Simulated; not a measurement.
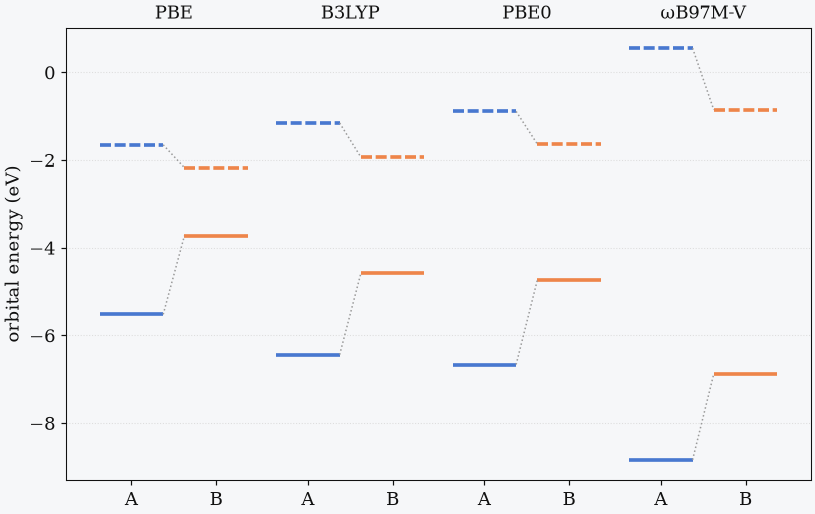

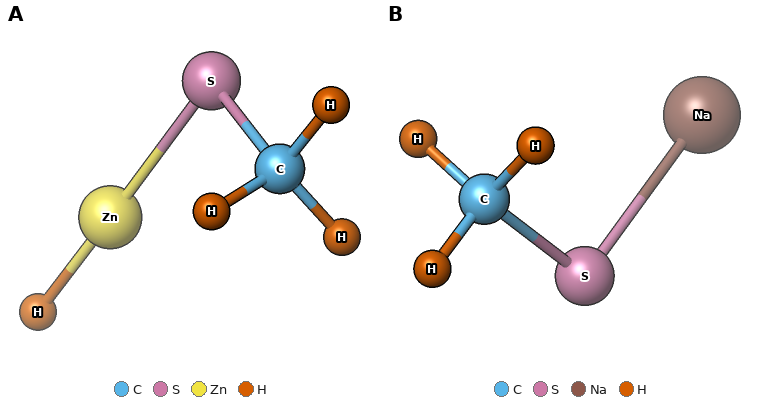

One change: A, CH₄SZn (SMILES C[S][ZnH]), becomes B, CH₃NaS (SMILES C[S][Na]). ZnH on S is replaced by Na. HOMO (solid) and LUMO (dashed) computed in def2-TZVPP at PBE0-D4/def2-TZVP geometries, both minima by their frequencies, gas phase. Empty levels above zero depend strongly on the basis.

Q: What does the change do to HOMO and LUMO?

A: PBE: the HOMO rises by 1.79 eV, the LUMO falls by 0.52 eV, and the separation goes from 3.87 to 1.56 eV. B3LYP: the HOMO rises by 1.85 eV, the LUMO falls by 0.78 eV, and the separation goes from 5.28 to 2.65 eV. PBE0: the HOMO rises by 1.92 eV, the LUMO falls by 0.74 eV, and the separation goes from 5.78 to 3.11 eV. ωB97M-V: the HOMO rises by 1.96 eV, the LUMO falls by 1.41 eV, and the separation goes from 9.39 to 6.02 eV.

Q: Do the functionals agree on the effect?

A: They agree on the direction for both levels; the HOMO shift lies between 1.79 and 1.96 eV and the LUMO shift between −1.41 and −0.52 eV, while the separations themselves differ by up to 5.5 eV between functionals.
